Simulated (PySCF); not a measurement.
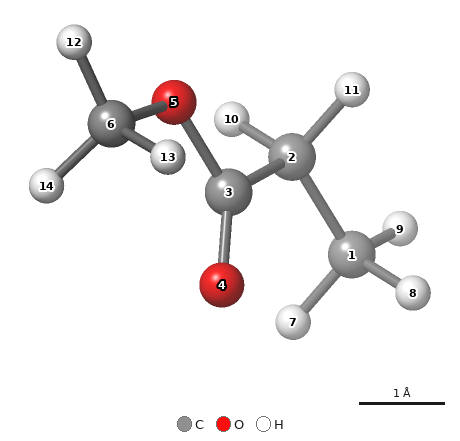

C$_{4}$H$_{8}$O$_{2}$, before the relaxation. Style: ball-and-stick. Shown from a free direction.

The start comes from GFN2-xTB. Its atoms were then displaced at random by about 0.01 Å.

All numbers below come from PBE0-D3(BJ)/def2-TZVP geometry optimisation, gas phase (PySCF).

```xyz
14

C    -2.2169    0.1878   -0.5936
C    -1.0818   -0.5354    0.0438
C     0.2258    0.1524   -0.2206
O     0.4415    1.1656   -0.8468
O     1.2460   -0.5295    0.3589
C     2.5472    0.0256    0.2003
H    -2.0832    0.2755   -1.6728
H    -2.2838    1.2306   -0.2109
H    -3.1755   -0.2956   -0.3781
H    -1.0053   -1.5525   -0.3293
H    -1.2165   -0.6052    1.1365
H     3.2344   -0.6461    0.7350
H     2.5699    1.0369    0.6153
H     2.7910    0.0748   -0.8505
```

Where does the relaxation end?

The energy falls by 1.51 kcal/mol in 8 geometry steps. The atom that moves furthest after the best rigid fit is H8 (0.033 Å). By element the largest moves are H 0.033 Å, C 0.029 Å, O 0.026 Å. Among the contacts that change: C1–C2 1.489 → 1.514 Å, C1–H8 1.113 → 1.091 Å, C3–O5 1.357 → 1.341 Å, C6–H14 1.080 → 1.091 Å. Bond angles that change, for instance: C2–C3–O4 129.1° → 125.7°, O4–C3–O5 120.5° → 123.2°.

Final geometry:

```xyz
14

C    -2.2343    0.2109   -0.5979
C    -1.0747   -0.5203    0.0439
C     0.2491    0.1474   -0.2040
O     0.4197    1.1529   -0.8391
O     1.2472   -0.5307    0.3818
C     2.5459    0.0225    0.2007
H    -2.1022    0.2816   -1.6783
H    -2.3162    1.2285   -0.2141
H    -3.1724   -0.3100   -0.3985
H    -0.9953   -1.5498   -0.3192
H    -1.2001   -0.6052    1.1279
H     3.2287   -0.6415    0.7261
H     2.5973    1.0294    0.6172
H     2.8000    0.0694   -0.8592
```

Timing: the PBE0-D3(BJ)/def2-TZVP geometry optimisation behind this (14 atoms in its input) took 2.5 min (wall time) on 2 threads of AMD EPYC 7R43, with a peak memory of 1.2 GiB. The host was shared with other jobs.
